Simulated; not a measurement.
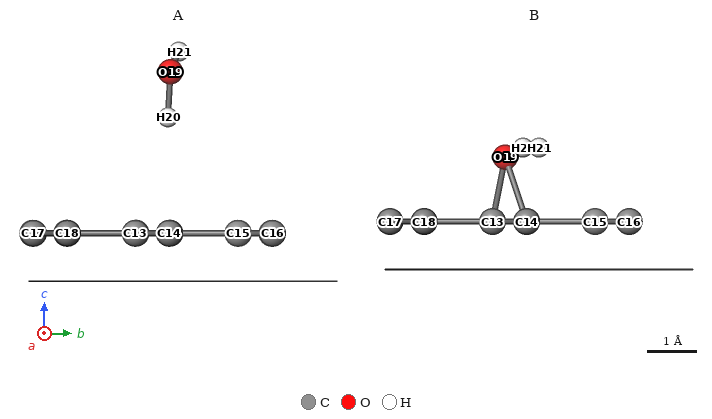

Two geometries of a slab of composition H$_{2}$C$_{18}$O, drawn at one scale. One is the start of a relaxation, the other its converged end. The picture is a ball-and-stick view of the cell of the calculation, outlined in the plane, without the vacuum (origin shifted), seen along the a axis.

Computed with an electronic-structure code, DFT PBEsol, scalar-relativistic, plane waves, PAW. Set-up: plane-wave cutoff 420 eV; k-point mesh 2 × 2 × 1; occupations gaussian; smearing width 0.05 eV; no spin polarisation; atoms relaxed in a fixed cell; force threshold 0.03 eV/Å; at most 60 steps.

Question: Which geometry has the lower energy?

Answer: Structure A is the relaxed one. It is H2O on graphene monolayer, set down by a guess. The run was meant to prepare an end point of a later path (molecule hop) calculation, from a guessed geometry; whether the relaxed structure still is that end point isn't judged here. Over 30 accepted moves (38 points after the start) the energy falls by 7.593 eV per cell of the calculation. Largest force component: 14 eV/Å at the start, 0.022 eV/Å at the end. The line search rejected the trial steps at points 11, 14, 15, 19, 21, 29, 34 of the run, counted from 0. 1 step only repeated the SCF at the same geometry. The forces were under the threshold at step 28 (counted from 0), but the run went on from there. The largest move relative to the structure's centre is that of an H atom, 2.01 Å along the normal (+c). Largest moves by element: H 2.01 Å, O 1.89 Å, C 0.25 Å. The cell doesn't change. Among the contacts that change: C–O 1.439 → 3.553 Å, C–O 1.614 → 3.380 Å, C–C 1.424 → 1.441 Å, H–O 0.959 → 0.971 Å. Near contacts open: C–O (1.44 → 3.55 Å), C–O (1.61 → 3.38 Å). The run took 2.5 min on 1 thread of AMD EPYC 9B14 (Zen 4), with other jobs on the host, peak memory 0.8 GiB.

Limits of the set-up: the periodic images lie only 7.4 Å apart, so the values are limited by the cell's size.
